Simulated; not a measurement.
# AlClH5NSi: what the fields show

Input

```
crystal:
  periodic: [false, false, false]
  atoms:
    - {symbol: Al, position_ang: [-0.763748, 0.150936, -0.353698]}
    - {symbol: Si, position_ang: [0.755829, 0.090676, 1.549294]}
    - {symbol: N, position_ang: [-0.273125, -0.315962, -1.976908]}
    - {symbol: H, position_ang: [0.651130, -0.632405, -2.221863]}
    - {symbol: Cl, position_ang: [-2.759456, 0.776829, -0.114647]}
    - {symbol: H, position_ang: [0.259065, -0.844527, 2.596537]}
    - {symbol: H, position_ang: [2.116221, -0.359418, 1.139975]}
    - {symbol: H, position_ang: [0.885626, 1.438849, 2.168639]}
    - {symbol: H, position_ang: [-0.871540, -0.305078, -2.787429]}
basis:
  gaussian: {orbitals: def2-TZVPP}
hamiltonian: {xc: pbe0, dispersion: d4}
output: {orbitals: {seedname: orbitals}}
```

Launched as:

```sh
dft run in.yaml --threads 4 --pin off --events-out ev --progress --plain --max-ram 9574MiB
```

The reactant side of a reaction path; geometry: PBE0-D4/def2-TZVP.

Method: RKS PBE0-D4/def2-TZVPP.

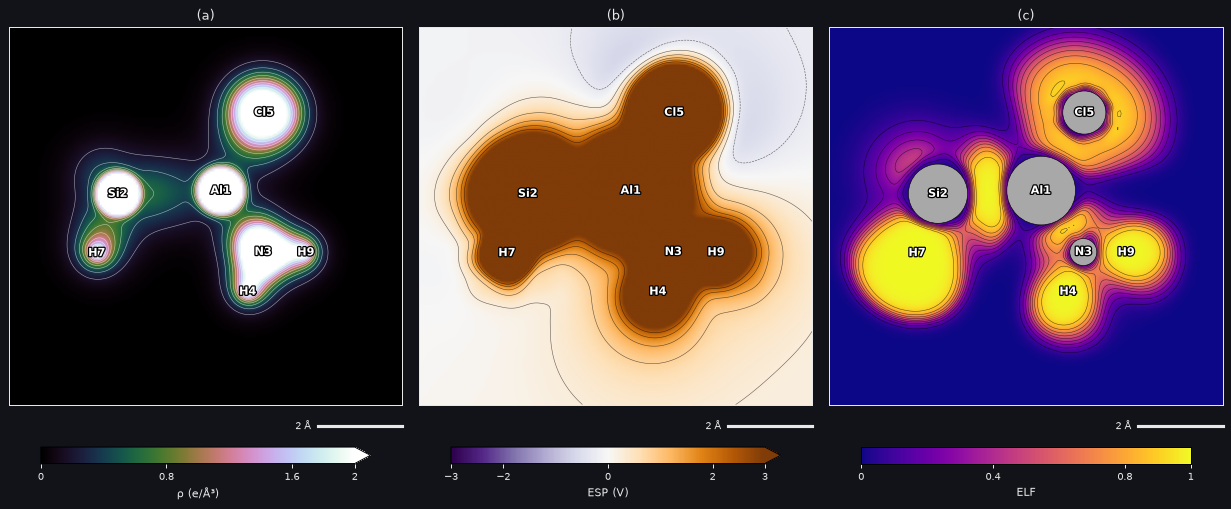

Figure 1. (a) total electron density; (b) electrostatic potential; (c) electron localisation function on the plane of atoms N3, Al1 and Cl5. Grey discs cover the atomic cores in the ELF map.

**Interpret the plot.**

The section cuts through Al, Si, N, H and Cl sites.
Al–N (1.76 Å): ρ at the midpoint is about 0.89 e/Å³; the ELF peaks at about 0.90 in the valence shell of N, 0.7 Å from its nucleus, and is about 0.65 at the midpoint.
Al–Cl (2.11 Å): the density is about 0.73 e/Å³ at the midpoint; the ELF peaks at about 0.85 in the valence shell of Cl, 0.9 Å from its nucleus, and is about 0.80 at the midpoint.
Al–Si (2.44 Å): ρ is about 0.51 e/Å³ halfway; the ELF peaks at about 1 between the atoms; a shared electron pair.
N–H (1.01 Å): ρ is about 2.9 e/Å³ halfway; the ELF climbs to about 1 towards the hydrogen, as it does in any bond to H: a covalent bond by its length.
Si–H (1.49 Å): ρ is about 0.79 e/Å³ halfway; the ELF climbs to about 1 towards the hydrogen.
The ELF also peaks beside Cl5, away from the bonds: lone-pair regions.
In this plane, outside the dense part of the molecule, the potential is most negative (−0.6 V) near Cl5.

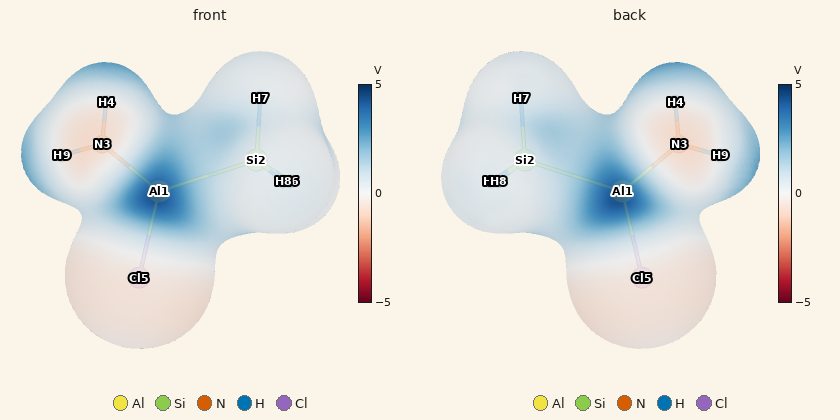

Figure 2. The molecular electrostatic potential painted on the density surface at 0.004 e/bohr³, seen from the front and from behind; red is negative and blue positive.

**Describe the electrostatic potential map.**

The most negative region (about −0.7 V) lies over N3, the most positive (about +4.2 V) over Al1.

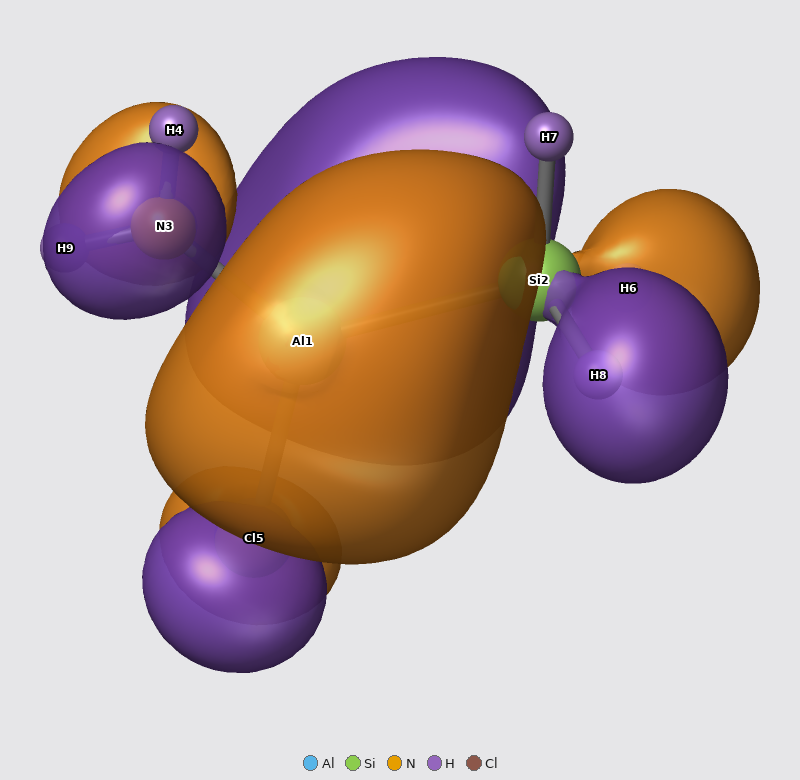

Figure 3. One frontier orbital at ±0.05 Å⁻³ᐟ² (orange and purple are the two phases), seen at a tilt.

**Which orbital is it: HOMO or LUMO?**

The LUMO, at −1.07 eV. It lies mainly on Al1 (about 55 %), Si2 (about 25 %), N3 (about 5 %) and Cl5 (about 5 %).

Cost: the PBE0-D4/def2-TZVPP run behind this (9 atoms in its input) took 2.6 s of wall time on 4 threads of Arm Neoverse V1. The host was shared, and the program was a development build.
